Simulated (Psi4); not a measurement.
# Run report: GaF, excited-state calculation

The run: excited-state calculation of GaF. Method and program: TDA (EDF2)/cc-pVTZ, UKS (Psi4 1.11).

The geometry comes from this level: GFN2-xTB.

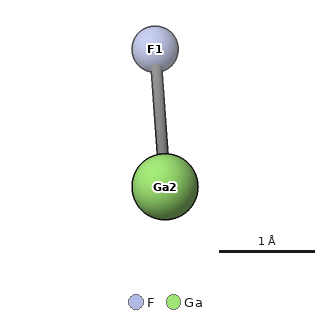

**Figure 1.** The structure (ball-and-stick view, seen at an oblique angle; atoms are numbered from 1 in the order of the input). Sticks mark near contacts.

Input (job.py)
```python
import psi4

psi4.set_memory(1600000000)
psi4.set_num_threads(1)
psi4.core.set_output_file('psi4.out', False)

with open('fga.xyz') as f:
    atoms = ''.join(f.readlines()[2:])
geom = psi4.geometry('0 1\n' + atoms + 'symmetry c1')

psi4.set_options(dict(basis='cc-pVTZ', reference='uks', tdscf_states=4, tdscf_tda=True))

e_tot, wfn = psi4.energy("td-edf2", molecule=geom, return_wfn=True)
print(f'total energy {e_tot:.8f} hartree = {e_tot * 27.211386:.5f} eV')
```

File fga.xyz
```
2
FGa
F      0.000000     0.000000     0.000000
Ga     0.000000     0.000000     1.799150
```

Run as:
```bash
python job.py
```

What the program printed
```
=> Loading Basis Set <=

    Name: CC-PVTZ
    Role: ORBITAL
    Keyword: BASIS

         ---------------------------------------------------------
                                   SCF
                              UKS Reference
                        1 Threads,   1525 MiB Core
         ---------------------------------------------------------

  ==> Geometry <==

    Molecular point group: c1
    Full point group: C_inf_v

    Geometry (in Angstrom), charge = 0, multiplicity = 1:

       Center              X                  Y                   Z               Mass
    ------------   -----------------  -----------------  -----------------  -----------------
         F            0.000000000000     0.000000000000    -1.410393959297    18.998403162730
         GA           0.000000000000     0.000000000000     0.388756040703    68.925573500000

  Running in c1 symmetry.

  Rotational constants: A = ************  B =      0.34968  C =      0.34968 [cm^-1]
  Rotational constants: A = ************  B =  10483.16176  C =  10483.16176 [MHz]
  Nuclear repulsion =   82.061218784942895

  Charge       = 0
  Multiplicity = 1
  Electrons    = 40
  Nalpha       = 20
  Nbeta        = 20

  ==> Algorithm <==

  SCF Algorithm Type is DF.
  DIIS enabled.
  MOM disabled.
  Fractional occupation disabled.
  Guess Type is SAD.
  Energy threshold   = 1.00e-06
  Density threshold  = 1.00e-06
  Integral threshold = 1.00e-12

  ==> Primary Basis <==

  Basis Set: CC-PVTZ
    Blend: CC-PVTZ
    Number of shells: 25
    Number of basis functions: 73
    Number of Cartesian functions: 84
    Spherical Harmonics?: true
    Max angular momentum: 3

  ==> DFT Potential <==

   => LibXC <=

    Version 7.1.2

   => Composite Functional: EDF2 <=

    EDF2 Hyb-GGA Exchange-Correlation Functional

    Deriv               =              1
    GGA                 =           TRUE
    Meta                =          FALSE

    Exchange Hybrid     =           TRUE
    MP2 Hybrid          =          FALSE

   => Exchange Functionals <=

    0.2811   Slater exchange
    0.6227         Becke 88
    -0.0551         Becke 88

   => Exact (HF) Exchange <=

    0.1695               HF

   => Correlation Functionals <=

    0.3029   Vosko, Wilk & Nusair (VWN5)
    0.5998   Lee, Yang & Parr
    -0.0053   Lee, Yang & Parr

   => LibXC Density Thresholds  <==

    XC_HYB_GGA_XC_EDF2:  1.00E-15

   => Molecular Quadrature <=

    Radial Scheme          =       TREUTLER
    Pruning Scheme         =           NONE
    Nuclear Scheme         =       TREUTLER

    Blocking Scheme        =         OCTREE
    BS radius alpha        =              1
    Pruning alpha          =              1
    Radial Points          =             75
    Spherical Points       =            302
    Total Points           =          43244
    Total Blocks           =            406
    Max Points             =            255
    Max Functions          =             73
    Weights Tolerance      =       1.00E-15

   => Loading Basis Set <=

    Name: (CC-PVTZ AUX)
    Role: JKFIT
    Keyword: DF_BASIS_SCF

  ==> Integral Setup <==

  DFHelper Memory: AOs need 0.013 GiB; user supplied 1.036 GiB.
  SCF_SUBTYPE=INCORE selected. In-core MEM_DF algorithm will be used.
  Using in-core AOs.

  ==> MemDFJK: Density-Fitted J/K Matrices <==

    J tasked:                   Yes
    K tasked:                   Yes
    wK tasked:                   No
    Memory [MiB]:              1060
    Algorithm:                 Core
    Schwarz Cutoff:           1E-12
    Mask sparsity (%):       0.0000
    Fitting Condition:        1E-10

   => Auxiliary Basis Set <=

  Basis Set: (CC-PVTZ AUX)
    Blend: CC-PVTZ-JKFIT
    Number of shells: 76
    Number of basis functions: 286
    Number of Cartesian functions: 365
    Spherical Harmonics?: true
    Max angular momentum: 4

  Cached 100.0% of DFT collocation blocks in 0.082 [GiB].

  Minimum eigenvalue in the overlap matrix is 3.8019314724E-03.
  Reciprocal condition number of the overlap matrix is 1.1255933343E-03.
    Using symmetric orthogonalization.

  ==> Pre-Iterations <==

  SCF Guess: Superposition of Atomic Densities via on-the-fly atomic UHF (no occupation information).

   -------------------------
    Irrep   Nso     Nmo
   -------------------------
     A         73      73
   -------------------------
    Total      73      73
   -------------------------

  ==> Iterations <==

                           Total Energy        Delta E     RMS |[F,P]|

   @DF-UKS iter SAD: -2021.38038874157178   -2.02138e+03   0.00000e+00
   @DF-UKS iter   1: -2024.21489335825072   -2.83450e+00   2.47329e-02 ADIIS/DIIS
   @DF-UKS iter   2: -2021.24572958320186    2.96916e+00   6.37859e-02 ADIIS/DIIS
   @DF-UKS iter   3: -2025.17346722125785   -3.92774e+00   6.10692e-03 ADIIS/DIIS
   @DF-UKS iter   4: -2025.21665864970169   -4.31914e-02   4.26427e-04 ADIIS/DIIS
   @DF-UKS iter   5: -2025.21663024447435    2.84052e-05   4.67111e-04 ADIIS/DIIS
   @DF-UKS iter   6: -2025.21695751318657   -3.27269e-04   9.58356e-05 DIIS
   @DF-UKS iter   7: -2025.21697674154234   -1.92284e-05   6.70791e-06 DIIS
   @DF-UKS iter   8: -2025.21697679986733   -5.83250e-08   6.76508e-07 DIIS
  Energy and wave function converged.

  ==> Post-Iterations <==

   Electrons on quadrature grid:
      Nalpha   =   20.0000098731 ; deviation = 9.873e-06
      Nbeta    =   20.0000098731 ; deviation = 9.873e-06
      Ntotal   =   40.0000197461 ; deviation = 1.975e-05

   @Spin Contamination Metric:   3.907985047E-14
   @S^2 Expected:                0.000000000E+00
   @S^2 Observed:                3.907985047E-14
   @S   Expected:                0.000000000E+00
   @S   Observed:                0.000000000E+00

    Orbital Energies [Eh]
    ---------------------

    Alpha Occupied:

       1A   -372.371473     2A    -45.880644     3A    -40.662005
       4A    -40.662005     5A    -40.659351     6A    -24.548587
       7A     -5.480447     8A     -3.773139     9A     -3.773139
      10A     -3.765577    11A     -1.091064    12A     -0.839486
      13A     -0.839486    14A     -0.834049    15A     -0.834049
      16A     -0.828999    17A     -0.430695    18A     -0.360295
      19A     -0.360295    20A     -0.277805

    Alpha Virtual:

      21A     -0.062259    22A     -0.062259    23A      0.015453
      24A      0.083182    25A      0.187818    26A      0.187818
      27A      0.192340    28A      0.192340    29A      0.227479
      30A      0.233098    31A      0.233098    32A      0.315622
      33A      0.737717    34A      0.845160    35A      0.845161
      36A      0.851442    37A      0.851442    38A      0.859614
      39A      0.859614    40A      0.896662    41A      0.896662
      42A      0.913531    43A      0.913531    44A      0.997986
      45A      1.006884    46A      1.006884    47A      1.104631
      48A      1.279834    49A      1.619860    50A      1.872527
      51A      1.872527    52A      2.043451    53A      2.043488
      54A      2.253791    55A      2.356459    56A      2.356459
      57A      2.759240    58A      4.639199    59A      4.639199
      60A      4.799958    61A      6.900481    62A      6.900522
      63A      6.901573    64A      6.901573    65A      6.916977
      66A      6.916977    67A      6.918047    68A      8.298931
      69A      8.299548    70A      8.483482    71A      8.483482
      72A      8.561694    73A     10.819891

    Beta Occupied:

       1A   -372.371473     2A    -45.880644     3A    -40.662005
       4A    -40.662005     5A    -40.659351     6A    -24.548587
       7A     -5.480447     8A     -3.773139     9A     -3.773139
      10A     -3.765577    11A     -1.091064    12A     -0.839486
      13A     -0.839486    14A     -0.834049    15A     -0.834049
      16A     -0.828999    17A     -0.430695    18A     -0.360295
      19A     -0.360295    20A     -0.277805

    Beta Virtual:

      21A     -0.062259    22A     -0.062259    23A      0.015453
      24A      0.083182    25A      0.187818    26A      0.187818
      27A      0.192340    28A      0.192340    29A      0.227479
      30A      0.233098    31A      0.233098    32A      0.315622
      33A      0.737717    34A      0.845160    35A      0.845161
      36A      0.851442    37A      0.851442    38A      0.859614
      39A      0.859614    40A      0.896662    41A      0.896662
      42A      0.913531    43A      0.913531    44A      0.997986
      45A      1.006884    46A      1.006884    47A      1.104631
      48A      1.279834    49A      1.619860    50A      1.872527
      51A      1.872527    52A      2.043451    53A      2.043488
      54A      2.253791    55A      2.356459    56A      2.356459
      57A      2.759240    58A      4.639199    59A      4.639199
      60A      4.799958    61A      6.900481    62A      6.900522
      63A      6.901573    64A      6.901573    65A      6.916977
      66A      6.916977    67A      6.918047    68A      8.298931
      69A      8.299548    70A      8.483482    71A      8.483482
      72A      8.561694    73A     10.819891

    Final Occupation by Irrep:
              A
    DOCC [    20 ]
    SOCC [     0 ]
    NA   [    20 ]
    NB   [    20 ]

  @DF-UKS Final Energy: -2025.21697679986733

   => Energetics <=

    Nuclear Repulsion Energy =             82.0612187849428949
    One-Electron Energy =               -2988.0071120431221061
    Two-Electron Energy =                 952.5084581657459921
    DFT Exchange-Correlation Energy =     -71.7795417074342481
    Empirical Dispersion Energy =           0.0000000000000000
    VV10 Nonlocal Energy =                  0.0000000000000000
    Total Energy =                      -2025.2169767998673251

  UHF NO Occupations:
  HONO-2 :   18  A 2.0000000
  HONO-1 :   19  A 2.0000000
  HONO-0 :   20  A 2.0000000
  LUNO+0 :   21  A 0.0000000
  LUNO+1 :   22  A 0.0000000
  LUNO+2 :   23  A 0.0000000
  LUNO+3 :   24  A 0.0000000

Computation Completed

Properties will be evaluated at   0.000000,   0.000000,   0.000000 [a0]

Properties computed using the SCF density matrix

 Multipole Moments:

 ------------------------------------------------------------------------------------
     Multipole            Electronic (a.u.)      Nuclear  (a.u.)        Total (a.u.)
 ------------------------------------------------------------------------------------

 L = 1.  Multiply by 2.5417464519 to convert [e a0] to [Debye]
 Dipole X            :          0.0000000            0.0000000            0.0000000
 Dipole Y            :         -0.0000000            0.0000000           -0.0000000
 Dipole Z            :          2.1088045           -1.2134090            0.8953956
 Magnitude           :                                                    0.8953956

 ------------------------------------------------------------------------------------

	total time  =          5 seconds =       0.08 minutes

******************************************************************************************
**********                               WARNING                                **********
**********       The names of excited state variables changed between 1.5       **********
**********     and 1.6. For a quick solution, remove the symmetry specifier     **********
**********   from the variable name. For full details, see 'Notes on Psivars'   **********
**********                        in the documentation.                         **********
******************************************************************************************

         ---------------------------------------------------------
                         TDSCF excitation energies
         ---------------------------------------------------------

  ==> Options <==

     Residual threshold  : 1.0000e-04
     Initial guess       : denominators
     Reference           : UHF
     Solver type         : TDA (Davidson)

  ==> Requested Excitations <==

      4 singlet states with A symmetry

  ==> Seeking the lowest 4 singlet states with A symmetry

                         Generalized Davidson Solver

  ==> Options <==

    Max number of iterations        = 60
    Eigenvector tolerance           = 1.0000e-04
    Max number of expansion vectors = 800

  => Iterations <=
                           Max[D[value]]     Max[|R|]   # vectors
  DavidsonSolver iter   1:   2.31419e-01  9.75204e-02     16
  DavidsonSolver iter   2:   1.62559e-02  1.25980e-02     20
  DavidsonSolver iter   3:   1.29816e-04  2.28615e-03     24
  DavidsonSolver iter   4:   3.27435e-06  3.05139e-04     28
  DavidsonSolver iter   5:   3.64233e-08  2.81577e-05     30      Converged

******************************************************************************************
**********                               WARNING                                **********
**********  Length-gauge rotatory strengths are **NOT** gauge-origin invariant  **********
******************************************************************************************

                                    Excitation Energy         Total Energy        Oscillator Strength             Rotatory Strength
     #   Sym: GS->ES (Trans)        au              eV              au          au (length)    au (velocity)    au (length)    au (velocity)
    ---- -------------------- --------------- --------------- --------------- --------------- --------------- --------------- ---------------
     1        A->A (1 A)       0.14670         3.99191        -2025.07028      0.0000          0.0000          0.0000         -0.0000
     2        A->A (1 A)       0.14670         3.99191        -2025.07028      0.0000          0.0000         -0.0000          0.0000
     3        A->A (1 A)       0.21503         5.85127        -2025.00195      0.2912          0.0653          0.0000          0.0000
     4        A->A (1 A)       0.21503         5.85127        -2025.00195      0.2912          0.0653         -0.0000         -0.0000

Contributing excitations
Only contributions with abs(coeff) > 1.00e-01 will be printed:

Excited State    1 (1 A):   0.14670 au   310.59 nm f = 0.0000
Alpha orbitals:
  Sums of squares: Xssq =  5.000000e-01
     20a (a) ->  21a (a)   -0.113775 ( 1.294%)
     20a (a) ->  22a (a)   -0.692831 (48.002%)
Beta orbitals:
  Sums of squares: Xssq =  5.000000e-01
     20a (b) ->  21a (b)    0.699455 (48.924%)

Excited State    2 (1 A):   0.14670 au   310.59 nm f = 0.0000
Alpha orbitals:
  Sums of squares: Xssq =  5.000000e-01
     20a (a) ->  21a (a)    0.692831 (48.002%)
     20a (a) ->  22a (a)   -0.113775 ( 1.294%)
Beta orbitals:
  Sums of squares: Xssq =  5.000000e-01
     20a (b) ->  22a (b)    0.699455 (48.924%)

Excited State    3 (1 A):   0.21503 au   211.89 nm f = 0.2912
Alpha orbitals:
  Sums of squares: Xssq =  5.000000e-01
     17a (a) ->  22a (a)    0.148186 ( 2.196%)
     20a (a) ->  22a (a)   -0.682403 (46.567%)
Beta orbitals:
  Sums of squares: Xssq =  5.000000e-01
     17a (b) ->  21a (b)    0.148775 ( 2.213%)
     20a (b) ->  21a (b)   -0.685118 (46.939%)

Excited State    4 (1 A):   0.21503 au   211.89 nm f = 0.2912
Alpha orbitals:
  Sums of squares: Xssq =  5.000000e-01
     17a (a) ->  21a (a)   -0.148186 ( 2.196%)
     20a (a) ->  21a (a)    0.682403 (46.567%)
Beta orbitals:
  Sums of squares: Xssq =  5.000000e-01
     17a (b) ->  22a (b)    0.148775 ( 2.213%)
     20a (b) ->  22a (b)   -0.685118 (46.939%)

******************************************************************************************
**********                               WARNING                                **********
**********       The names of excited state variables changed between 1.5       **********
**********     and 1.6. For a quick solution, remove the symmetry specifier     **********
**********   from the variable name. For full details, see 'Notes on Psivars'   **********
**********                        in the documentation.                         **********
******************************************************************************************
```

Standard output
```
total energy -2025.21697680 hartree = -55108.96089 eV
```

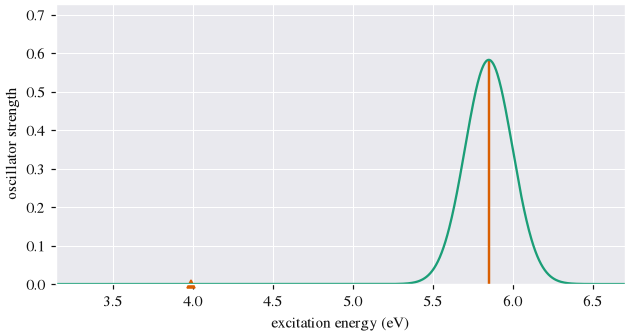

**Figure 2.** Computed excitations as sticks (degenerate states added up, dark ones marked on the axis), with a Gaussian envelope of 0.35 eV full width at half maximum, scaled to the tallest. Of the 4 states the lowest lies at 3.99 eV (f = 0.000); the strongest line is at 5.85 eV, or 212 nm (f = 0.582, summed over 2 states that lie within 0.004 eV).

Key numbers

| quantity | value |
| --- | --- |
| outcome | converged |
| total energy | −2025.216977 hartree |
| basis functions | 73 |
| HOMO | −7.56 eV |
| LUMO | −1.69 eV |
| dipole moment | 2.28 D |
| lowest excitation | 3.99 eV |
| hardware | 1 thread of AMD EPYC (Zen 3), 24 GiB of memory available, shared host |
| wall time | 13 s |
| peak memory | 0.69 GiB |
